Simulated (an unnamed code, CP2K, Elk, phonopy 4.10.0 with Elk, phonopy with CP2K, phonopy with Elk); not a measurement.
# MgIF (P3m1): modes at Γ in several programs, part 2 of 2

Wanted: relaxed cell and Γ modes of MgIF (P3m1), from more than one program.

unnamed code; DFT LDA, scalar-relativistic, plane waves, PAW (first level; the others are named where they enter).

So far. Step 2 (A first look): A gap of 2.8 eV opens on this mesh, so the crystal is taken as an insulator; the start stands at 11 GPa. Step 5 (Tight relaxation): The pressure is down to 0.009 GPa, small enough for phonons.

The structure was built from a prototype and need not be the compound's stable phase.

### Step 6. Reference phonons by linear response

Linear response needs no supercell and no finite shift, so it serves as the reference. The response to a field is asked too, for the Born charges and infrared strengths.

Contents of input.yaml:

```yaml
crystal:
  lattice:
    - [3.6640514132, 0.0, 0.0]
    - [-1.8320257066, 3.1731616046, 0.0]
    - [0.0, 0.0, 4.9357499316]
  atoms:
    - { symbol: Mg, position: [0.0, 0.0, 0.1011496933] }
    - { symbol: F, position: [0.3333333333, 0.6666666667, 0.1941178535] }
    - { symbol: I, position: [0.6666666667, 0.3333333333, 0.7047324533] }
kpoints:
  mp_grid: { grid: [9, 9, 6] }
hamiltonian:
  xc: lda
scf:
  occupations: { method: fixed }
output:
  eigenvalues: true
phonons:
  method: dfpt
  dielectric: true
  rigid_motions: translations
```

Run with:

```console
$ dft run input.yaml --threads 2 --pin off --max-ram 5120MiB --backend cpu --events-out ev --progress --plain --runs-dir out
```

Numbers of over 12 decimals in the logs are rounded to 6 here.

Log:

```text
[...]
Crystal: 3 atoms, lattice volume = 57.386 Å³
Basis set: ecut = 420 eV, 1133 PW (Γ), exchange–correlation on 50×50×72 points (8 copies of the dense FFT grid, shifted against one another)
Bands: 21, of which v1, the nominal top of the filled ones, is band 17 counted from 1 (16 counted from 0)
Symmetry: 6 space group operations
k-points: 140 of 486 (irreducible under 2 space group operations, time reversal used)
[...]
SCF iter   1: F=—  HF=-10054.349947 eV  |F-HF|=—  |Δ(HF+E_count)|=         —  Δρ=1.26e-2  dr2=6.20e-2  ethr=1.77e-3  ⟨swp⟩=5.1  Hψ=13134  notcnv=0  defer=277
[...]
SCF iter   9: F=-10054.330563 eV  HF=-10054.330563 eV  |F-HF|=0.00e0  |Δ(HF+E_count)|=  5.82e-11  Δρ=1.45e-7  dr2=1.45e-11  ethr=1.00e-12  ⟨swp⟩=11.1  Hψ=19920  notcnv=0
SCF 1 converged in 9 iterations: F = -10054.330563 eV  dr2 = 1.45e-11
[...]
NSCF: frozen V_eff on 24 k-points
DFPT response loops at Γ: preconditioner auto → Resta (q_TF=auto, 2.500 Å⁻¹)  ε∞=9.8 (no band partly filled); β = 1.00, the filter's whole step (`scf.mixing.beta` (0.50) is not read by the response loops at its default; to damp them type it under 1.00, their step now; it binds the ground state too); Broyden in place of MSR1
── the response to a field inside a basis, on 14×14×10 k-points: an SCF that follows is theirs, and a resumed run solves both again ──
Bands: 18, of which v1, the nominal top of the filled ones, is band 17 counted from 1 (16 counted from 0)
k-points: 525 of 1960 (irreducible under 2 space group operations, time reversal used)
[...]
Eigensolver: Dense (525 Hₖ)
SCF iter   1: F=—  HF=-10054.332029 eV  |F-HF|=—  |Δ(HF+E_count)|=         —  Δρ=5.35e-4  dr2=2.86e-5  ethr=1.00e-1
[...]
SCF iter   4: F=-10054.332015 eV  HF=-10054.332015 eV  |F-HF|=1.43e-9  |Δ(HF+E_count)|=   4.75e-7  Δρ=4.30e-6  dr2=6.01e-9  ethr=3.56e-9
SCF 1 converged in 4 iterations: F = -10054.332015 eV  dr2 = 6.01e-9
[...]
WARN: field response: ε∞ stands inside a basis, on 14×14×10 points; the force constants stand on the 9×9×6 k-mesh, whose period is 13.21 times the interband length at k = (0.0000, 0.0000, 0.0000), direct gap 0.663 eV, under 14: take them and everything formed from them as unconverged, and compare with a denser kpoints.mp_grid
SCF converged after 9 iterations
Free energy (F): -10054.330563 eV
[...]
Internal energy: -10054.330563 eV  (E = F + TS)
E sigma→0 (E₀):  -10054.330563 eV
Fermi energy:    8.226660 eV
[...]
--- Band table (eV; the first three rows and the last of 140) ---
  k-point 0: bands = [... 13 lower, 2.1543, 5.7784, 8.1829, 8.1829, 8.8456, 13.6061, 16.1118, 16.1118]
  k-point 1: bands = [... 13 lower, 2.1579, 5.1763, 8.1937, 8.1937, 9.6821, 13.6982, 16.0590, 16.0590]
  k-point 2: bands = [... 13 lower, 2.3739, 4.1723, 8.2156, 8.2156, 11.3137, 13.8855, 15.9752, 15.9752]
  k-point 139: bands = [... 13 lower, 2.3436, 4.6820, 5.5027, 6.2542, 11.1425, 14.3699, 15.0678, 15.6219]
--- Phonons (Γ-DFPT): 6 representative perturbations + reference, on 140 of 486 k-points (Σ response iterations 19) ---
  k mesh reduced under 2 symmetry operations, with k and −k counted as one. Each operation leaves every solved perturbation unchanged. A smaller set is not considered because the run solves the response to a homogeneous field
  ASR residual: 7.082e-5 → 0.000e0 eV/Å²; symmetrization residual: 1.382e-5 eV/Å²
  ASR residual per site (eV/Å²): 7.08e-5 5.96e-5 3.52e-5
  Γ frequencies (cm⁻¹): 0.00 0.00 0.00 124.41 124.41 169.47 169.47 173.17 260.52
  ε∞ (high-frequency dielectric tensor):
        4.746649    -0.000000    -0.000000
       -0.000000     4.746649     0.000000
       -0.000000     0.000000     4.160858
  ε⁰ (static dielectric tensor: ions relaxed, cell fixed):
       16.630075     0.000000    -0.000000
        0.000000    16.630075    -0.000000
       -0.000000    -0.000000    13.839510
  ε⁰ − ε∞ (ionic part):
       11.883426     0.000000    -0.000000
        0.000000    11.883426    -0.000000
       -0.000000    -0.000000     9.678652
  softest optical mode at Γ: 124.41 cm⁻¹; the repairs (sum rule, projections) moved no ω² at Γ by more than (1.62 cm⁻¹)²
  Born effective charges Z* (e; rows j = field, columns β = displacement):
    site 0:
         2.38689   -0.00000   -0.00000
        -0.00000    2.38689    0.00000
        -0.00000    0.00000    2.73309
    site 1:
        -1.40501   -0.00000   -0.00000
        -0.00000   -1.40501   -0.00000
        -0.00000   -0.00000   -1.58004
    site 2:
        -0.98188    0.00000    0.00000
         0.00000   -0.98188   -0.00000
         0.00000   -0.00000   -1.15305
  Z* charge neutrality: 7.492e-4 e pre-enforcement
  solved inside a basis spanned on kpoints, on 14×14×10 k-points, its susceptibility summed on 18×18×12: ε∞ is read to err by 1.6e-2, Z* by 1.9e-2 e (field_mesh: kpoints solves on kpoints); Z* is corrected for what the basis lacks
  optical modes at Γ without the LO–TO term, one row a degenerate level:
      ω (cm⁻¹)  modes    IR ((D/Å)²/amu)
        124.41      2             2.8112
        169.47      2            13.1496
        173.17      1             5.7870
        260.52      1             4.5768
  optical modes at Γ + LO–TO along q̂ = [1.0000, 0.0000, 0.0000]:
      ω (cm⁻¹)  modes    IR ((D/Å)²/amu)
        124.41      1             1.4056
        132.11      1             0.0396
        169.47      1             6.5748
        173.17      1             5.7870
        260.52      1             4.5768
        298.72      1             7.9408
  optical modes at Γ + LO–TO along q̂ = [0.0000, 1.0000, 0.0000]:
      ω (cm⁻¹)  modes    IR ((D/Å)²/amu)
        124.41      1             1.4056
        132.11      1             0.0396
        169.47      1             6.5748
        173.17      1             5.7870
        260.52      1             4.5768
        298.72      1             7.9408
  optical modes at Γ + LO–TO along q̂ = [0.0000, 0.0000, 1.0000]:
      ω (cm⁻¹)  modes    IR ((D/Å)²/amu)
        124.41      2             2.8112
        169.47      2            13.1496
        217.47      1             0.4160
        378.34      1             9.9478
```

Elapsed: 2.3 min, on 2 threads of Intel Xeon 6975P-C (Granite Rapids), shared host; peak memory 2.2 GiB; 4.5 min of CPU time.

Worked out from the results:

* sum-rule residual before enforcement: 7.08e-5 eV/Å²
* miss of the charge sum rule: 7.49e-4 e
* estimated error of the dielectric tensor: 0.01590
* estimated error of the Born charges: 0.01921 e
* highest optical zone-centre mode (no LO-TO term): 260.5 cm⁻¹
* lowest optical zone-centre mode: 124.4 cm⁻¹
* mean high-frequency dielectric constant: 4.551
* largest Born charge in size (third of the trace): 2.502 e
* mean static dielectric constant: 15.70
* highest mode moved by the LO-TO term: 378.3 cm⁻¹

No LO-TO term; unit eigenvectors of the mass-weighted matrix. Modes at Γ, with each element's share of the kinetic energy:

| mode | frequency (cm⁻¹) | Mg % | F % | I % |
| --- | --- | --- | --- | --- |
| 1 | 0.0 | 14 | 11 | 75 |
| 2 | 0.0 | 14 | 11 | 75 |
| 3 | 0.0 | 14 | 11 | 75 |
| 4 | 124.4 | 53 | 22 | 25 |
| 5 | 124.4 | 53 | 22 | 25 |
| 6 | 169.5 | 32 | 67 | 0 |
| 7 | 169.5 | 32 | 67 | 0 |
| 8 | 173.2 | 80 | 1 | 19 |
| 9 | 260.5 | 6 | 88 | 7 |

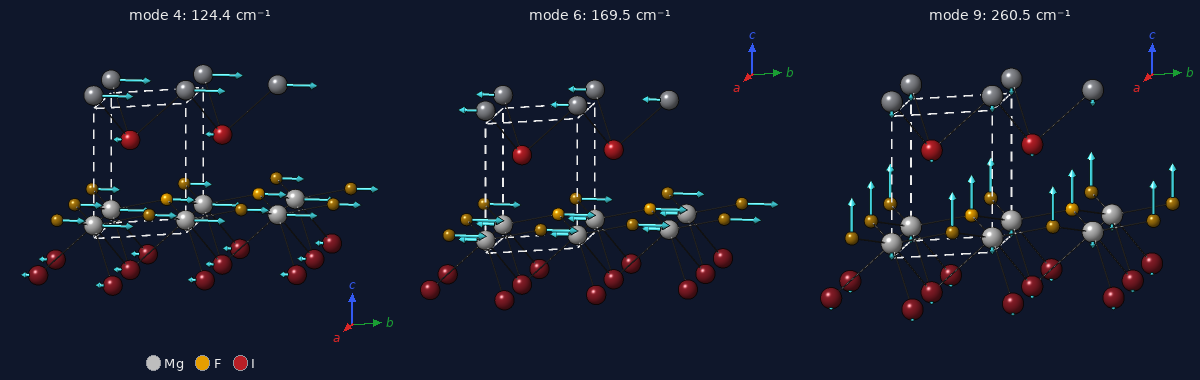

Displacement patterns of modes 4, 6 and 9 at Γ; arrows are exaggerated. 1×2×1 cells are drawn. Some periodic images of atoms are drawn too.

Transverse modes. Infrared lines, with heights relative to the strongest:

| position (cm⁻¹) | label | IR intensity ((D/Å)²/amu), degenerate modes summed, relative |
| --- | --- | --- |
| 124 | E | 21 |
| 170 | E | 100 |
| 173 | A1 | 44 |
| 260 | A1 | 35 |

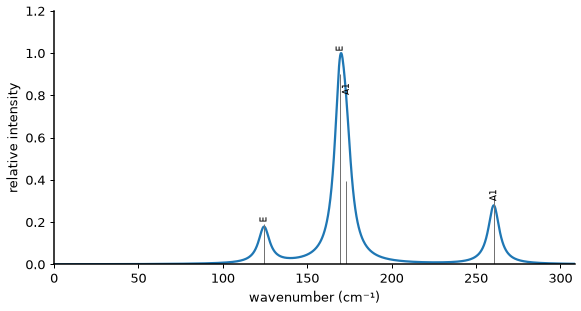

The infrared spectrum, broadened with Lorentzians of width 8 cm⁻¹; bars mark the lines.

The lowest optical mode at Γ lies at 124 cm⁻¹.

### Step 7. Atoms to rest in the given cell, Elk LDA

The cell is kept, and the atoms are brought to rest at this level, so that the force constants belong to its own geometry. An all-electron basis needs no pseudopotential; its forces carry a basis error.

This step: DFT LDA, all-electron LAPW, scalar-relativistic valence (Elk 11.2.3 (patched)).

Contents of relax.py:

```python
import os
import numpy as np
from ase.io import read, write
from ase.calculators.elk import ELK, ElkProfile
from ase.constraints import FixSymmetry
from ase.optimize import BFGS

def calculator(label):
    return ELK(profile=ElkProfile(command='elk', sppath=os.path.abspath('species') + '/'), directory=label, tasks=[0], xctype=3, ngridk=np.array((9, 9, 6)),
               rgkmax=7.0, gmaxvr=14.0, lmaxo=8, lmaxapw=10, stype=3, swidth=0.00037, epspot=1e-8, epsengy=1e-6, maxscl=200, mixtype=3, nempty=6)

atoms = read('POSCAR')
atoms.set_constraint(FixSymmetry(atoms, symprec=1e-3))
atoms.calc = calculator('relax')
opt = BFGS(atoms, trajectory='relax.traj')
if not opt.run(fmax=0.01, steps=80):
    raise RuntimeError('relaxation not converged')
print('cell', atoms.cell.cellpar().round(4), 'volume per atom', round(atoms.get_volume() / len(atoms), 4))
```

Contents of POSCAR:

```
Mg F  I 
 1.0000000000000000
     3.6640514132265873   -0.0000000000288694   -0.0000000000000000
    -1.8320257065882921    3.1731616046409332    0.0000000000000000
    -0.0000000000000000   -0.0000000000000000    4.9357499315729267
 Mg  F   I  
   1   1   1
Direct
  0.0000000000000000  0.0000000000000000  0.1011496933260811
  0.3333333333333332  0.6666666666666665  0.1941178534713433
  0.6666666666666664  0.3333333333333333  0.7047324533025755
```

Run with:

```console
$ OMP_NUM_THREADS=2 python relax.py
```

Log:

```text
[clock times left out]
Step          Energy          fmax
BFGS:    0  -201699.021882        0.046167
BFGS:    1  -201699.021785        0.042446
BFGS:    2  -201699.022422        0.015894
BFGS:    3  -201699.022488        0.014719
BFGS:    4  -201699.022761        0.000202
cell [  3.6641   3.6641   4.9357  90.      90.     120.    ] volume per atom 19.1287
```

The steps of the relaxation:

| step | energy less that of the first step (eV) | largest force (eV/Å) |
| --- | --- | --- |
| 1 | 0.0000 | 0.0462 |
| 2 | 0.0001 | 0.0424 |
| 3 | -0.0005 | 0.0159 |
| 4 | -0.0006 | 0.0147 |
| 5 | -0.0009 | 0.0002 |

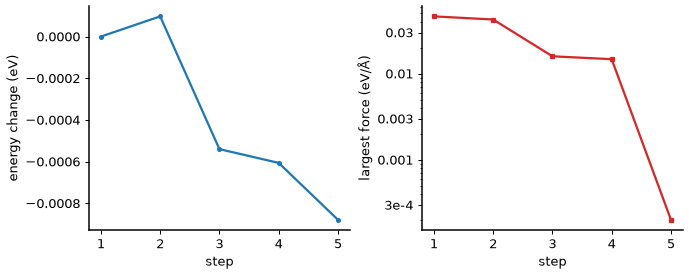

Energy and largest force along the relaxation.

Final coordinates:

```xyz
3
Lattice="3.6641 0.0000 0.0000 -1.8320 3.1732 0.0000 0.0000 0.0000 4.9357" Properties=species:S:1:pos:R:3 pbc="T T T"
Mg    0.0000    0.0000    0.4897
F     0.0000    2.1154    0.9674
I     1.8320    1.0577    3.4786
```

The free energy falls by 0.3 meV an atom, and the optimiser's largest gradient ends at 2.0e-4 eV/Å.

### Step 8. Forces on displaced atoms, Elk LDA

At the zone centre all cells move alike, so single atoms of the unit cell are moved, by 0.03 Å along the few directions that symmetry leaves unlike.

Contents of forces.py:

```python
import os
import numpy as np
from ase.io import read, write
from ase.calculators.elk import ELK, ElkProfile
from glob import glob

def calculator(label):
    return ELK(profile=ElkProfile(command='elk', sppath=os.path.abspath('species') + '/'), directory=label, tasks=[0], xctype=3, ngridk=np.array((9, 9, 6)),
               rgkmax=7.0, gmaxvr=14.0, lmaxo=8, lmaxapw=10, stype=3, swidth=0.00037, epspot=1e-8, epsengy=1e-6, maxscl=200, mixtype=3, nempty=6)

forces = []
for name in sorted(glob('POSCAR-*')):
    atoms = read(name, format='vasp')
    atoms.calc = calculator(name.replace('POSCAR', 'disp'))
    forces.append(atoms.get_forces())
    print(name, 'energy', round(atoms.get_potential_energy(), 6), 'eV  largest force', round(float(abs(forces[-1]).max()), 5), 'eV/A', flush=True)
np.save('forces.npy', np.array(forces))
```

Contents of POSCAR:

```
Mg F  I 
 1.0000000000000000
     3.6640514039421830    0.0000000000000000    0.0000000000000000
    -1.8320257019710915    3.1731615965859685    0.0000000000000000
     0.0000000000000000    0.0000000000000000    4.9357499000000002
 Mg  F   I  
   1   1   1
Direct
  0.0000000000000000  0.0000000000000000  0.0992212000000000
  0.3333333333333333  0.6666666666666665  0.1960007000000000
  0.6666666666666666  0.3333333333333333  0.7047781000000000
```

Contents of displace.py:

```python
import phonopy
from phonopy.interface.calculator import read_crystal_structure, write_supercells_with_displacements

cell, info = read_crystal_structure('POSCAR', interface_mode='vasp')
ph = phonopy.Phonopy(cell, supercell_matrix=[1, 1, 1], primitive_matrix='P')
ph.generate_displacements(distance=0.03, is_plusminus=True)
write_supercells_with_displacements('vasp', ph.supercell, ph.supercells_with_displacements)
ph.save('phonopy_disp.yaml')
print(len(ph.supercells_with_displacements), 'displaced supercells of', len(ph.supercell), 'atoms')
```

Run with:

```console
$ python displace.py
$ OMP_NUM_THREADS=2 python forces.py
```

Log:

```text
POSCAR-001 energy -201699.015972 eV  largest force 0.05727 eV/A
POSCAR-002 energy -201699.019199 eV  largest force 0.06983 eV/A
POSCAR-003 energy -201699.018862 eV  largest force 0.10075 eV/A
POSCAR-004 energy -201699.015497 eV  largest force 0.09724 eV/A
POSCAR-005 energy -201699.021064 eV  largest force 0.1207 eV/A
POSCAR-006 energy -201699.021191 eV  largest force 0.11469 eV/A
```

The largest force components lie between 0.057 and 0.12 eV/Å.

### Step 9. From forces to phonons, Elk LDA

Forces over shifts give the constants, symmetry fills in the rest, and the drift of the forces is removed so that the acoustic modes vanish at Γ.

Contents of phonons.py:

```python
import numpy as np
import phonopy

ph = phonopy.load('phonopy_disp.yaml', produce_fc=False, is_nac=False)
f = np.load('forces.npy')
ph.forces = f - f.mean(axis=1, keepdims=True)
ph.produce_force_constants()
ph.symmetrize_force_constants()
ph.run_qpoints([[0, 0, 0]])
print('THz', np.round(ph.qpoints.frequencies[0], 3))
ph.set_irreps([0, 0, 0], degeneracy_tolerance=0.05)
ph.show_irreps()
```

Run with:

```console
$ python phonons.py
```

Log:

```text
THz [0.    0.    0.    3.84  3.84  5.374 6.19  6.19  7.741]

-------------------------------
  Irreducible representations
-------------------------------
q-point: [0. 0. 0.]
Point group: 3m
Point group at q-point: 3m

Original rotation matrices:

     1         2         3         4         5         6
 --------  --------  --------  --------  --------  --------
  1  0  0   0 -1  0  -1  1  0   0 -1  0  -1  1  0   1  0  0
  0  1  0   1 -1  0  -1  0  0  -1  0  0   0  1  0   1 -1  0
  0  0  1   0  0  1   0  0  1   0  0  1   0  0  1   0  0  1

Transformation matrix:

 1.000 -0.000  0.000
 0.000  1.000  0.000
 0.000  0.000  1.000

Rotation matrices after transformation matrix:

     E        C3        C3        sgv       sgv       sgv
 --------  --------  --------  --------  --------  --------
  1  0  0   0 -1  0  -1  1  0   0 -1  0  -1  1  0   1  0  0
  0  1  0   1 -1  0  -1  0  0  -1  0  0   0  1  0   1 -1  0
  0  0  1   0  0  1   0  0  1   0  0  1   0  0  1   0  0  1

Character table:

  1 (  -0.000): Not found. Try adjusting tolerance value in IRREPS.
    ( 3,   0.0) ( 0,   0.0) ( 0,   0.0) ( 1,   0.0) ( 1,   0.0) ( 1,   0.0)

  4 (   3.840): E
    ( 2,   0.0) ( 1, 180.0) ( 1, 180.0) ( 0,   0.0) ( 0,   0.0) ( 0,   0.0)

  6 (   5.374): A1
    ( 1,   0.0) ( 1,   0.0) ( 1,   0.0) ( 1,   0.0) ( 1,   0.0) ( 1,   0.0)

  7 (   6.190): E
    ( 2,   0.0) ( 1, 180.0) ( 1, 180.0) ( 0,   0.0) ( 0,   0.0) ( 0,   0.0)

  9 (   7.741): A1
    ( 1,   0.0) ( 1,   0.0) ( 1,   0.0) ( 1,   0.0) ( 1,   0.0) ( 1,   0.0)
```

Worked out from the results:

```
highest optical zone-centre mode (no LO-TO term) : 258.2 cm⁻¹
lowest optical zone-centre mode                  : 128.1 cm⁻¹
```

No LO-TO term; unit eigenvectors of the mass-weighted matrix. The modes at Γ (shares of kinetic energy by element, %):

| mode | frequency (cm⁻¹) | Mg % | F % | I % |
| --- | --- | --- | --- | --- |
| 1 | 0.0 | 14 | 11 | 75 |
| 2 | 0.0 | 14 | 11 | 75 |
| 3 | 0.0 | 14 | 11 | 75 |
| 4 | 128.1 | 45 | 29 | 25 |
| 5 | 128.1 | 45 | 29 | 25 |
| 6 | 179.3 | 80 | 1 | 19 |
| 7 | 206.5 | 40 | 60 | 0 |
| 8 | 206.5 | 40 | 60 | 0 |
| 9 | 258.2 | 6 | 88 | 7 |

The highest optical mode goes from 260.5 cm⁻¹ in the first level to 258.2 cm⁻¹ in the same cell.

### Step 10. Side by side: unnamed-code LDA and Elk LDA

Modes are matched by rank at each shared wavevector, so modes of unlike symmetry can be paired where their order differs.

Worked out from the results:

```yaml
root_mean_square_difference: 20.84 cm⁻¹
largest_difference: 37 cm⁻¹
```

Mode numbers are those of the first run; the acoustic modes at Γ are left out. Frequencies side by side, by row:

| q (reciprocal lattice) | mode | unnamed-code LDA (cm⁻¹) | Elk LDA (cm⁻¹) |
| --- | --- | --- | --- |
| 0 0 0 | 4 | 124.4 | 128.1 |
| 0 0 0 | 5 | 124.4 | 128.1 |
| 0 0 0 | 6 | 169.5 | 179.3 |
| 0 0 0 | 7 | 169.5 | 206.5 |
| 0 0 0 | 8 | 173.2 | 206.5 |
| 0 0 0 | 9 | 260.5 | 258.2 |

The largest difference on the solved modes is 37.0 cm⁻¹, 14 % of the first level's highest frequency, between 169 and 206 cm⁻¹ as paired by rank.

### Step 11. The ladder

Results are set side by side.

Optical modes at the zone centre, no LO-TO term. Levels:

| level | volume (Å³/atom) | highest (cm⁻¹) | median (cm⁻¹) | lowest optical (cm⁻¹) | imaginary modes | CPU time (s) |
| --- | --- | --- | --- | --- | --- | --- |
| unnamed-code LDA | 19.13 | 260.5 | 169.5 | 124.4 | 0 | 269.2 |
| Elk LDA | 19.13 | 258.2 | 192.9 | 128.1 | 0 | – |

The highest mode spans 258.2 to 260.5 cm⁻¹ over the rows.

### Step 12. Outcome

```
space group after relaxation                                   : P3m1
volume per atom                                                : 19.1 Å³
gap on the k-mesh                                              : 0.619 eV
highest and lowest optical mode, unnamed-code LDA                    : 260 and 124 cm⁻¹
highest and lowest optical mode, Elk LDA                       : 258 and 128 cm⁻¹
highest optical zone-centre mode (no LO-TO term) (first level) : 260.5 cm⁻¹
```

In words: With unnamed-code LDA the optical modes of MgIF at the zone centre run from 124 to 261 cm⁻¹, so it is stable at Γ. Without the LO-TO term the highest polar mode is the transverse one. In the first level's cell, Elk LDA misses unnamed-code LDA by 8.0 % of its highest frequency (root mean square). Elk is the one all-electron program here; unnamed-code LDA comes nearest to it, within 8.0 %. The unnamed code's log warns that its response is not converged in the k mesh. Where modes are paired by rank, a crossing of modes can hide larger changes than these shares show. Run on this crystal but set aside and not shown: CP2K LDA DZVP-MOLOPT-SR-GTH (Gaussian sets with semicore s-block shells gave wrong forces in tests; it missed the first level by 278 % in the root mean square). No row of the table has an imaginary mode at the zone centre; other wavevectors were not solved. No LO-TO term was added to the displaced-cell results, so polar modes near Γ lack their splitting. These are harmonic frequencies at zero temperature: anharmonic shifts and linewidths and thermal expansion are left out. Spin-orbit coupling is left out, which can matter for the heavy elements here. The unnamed code's log warns that force constants on this k mesh are to be taken as unconverged. The structure is a hypothetical one, built on a prototype.

[Host names and launcher messages were left out of these logs when they were recorded.]

[Logs are printed without paths, hosts, clocks, repeated set-up lines and the standing remarks that a program may print on its own settings, such as how far it seeks lower states.]

[Hosts, paths, dates, database ids (printed as entryN), source tags and the programs' standing remarks are cut or masked in the printed files.]
